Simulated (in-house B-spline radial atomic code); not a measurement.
The closed-shell system Lr⁶⁷⁺, [Ar] 3d10 4s2 4p6. All runs are linear response, scalar-relativistic (spin-free X2C), without spin-orbit coupling, computed with an in-house B-spline radial code. Wanted, and plotted below: the lowest ¹P (full response) and ³P (Tamm-Dancoff) excitations, 4p→4d, by HSE06, LDA (VWN5), PBE, RPBE, TDHF and wB97X.

The ¹P energy runs from 554.1 eV (RPBE) to 554.6 eV (TDHF), the ³P energy from 482.3 eV (TDHF) to 483.2 eV (LDA (VWN5)). The gap between the two (full singlet less Tamm-Dancoff triplet) is smallest for LDA (VWN5) (71.2 eV) and largest for TDHF (72.3 eV). Spin-orbit splitting, absent here, is large and would split and mix these terms.

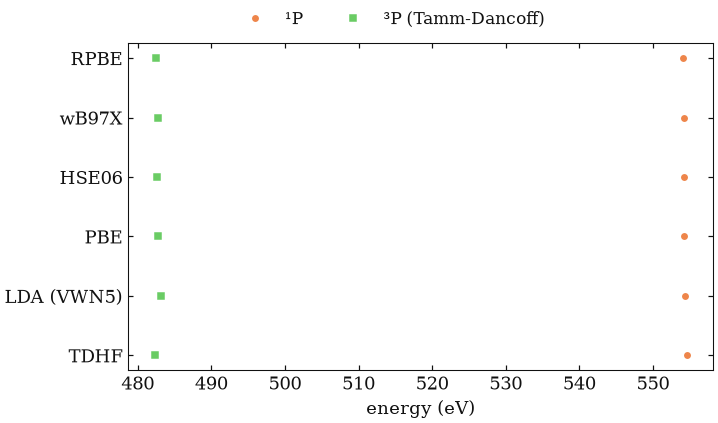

Time and hardware: 6 timed runs behind this took 0.6 to 1.4 s of wall time each (median 0.9 s), on one thread of Intel Xeon 6975P-C (Granite Rapids). The hosts were shared with other jobs.
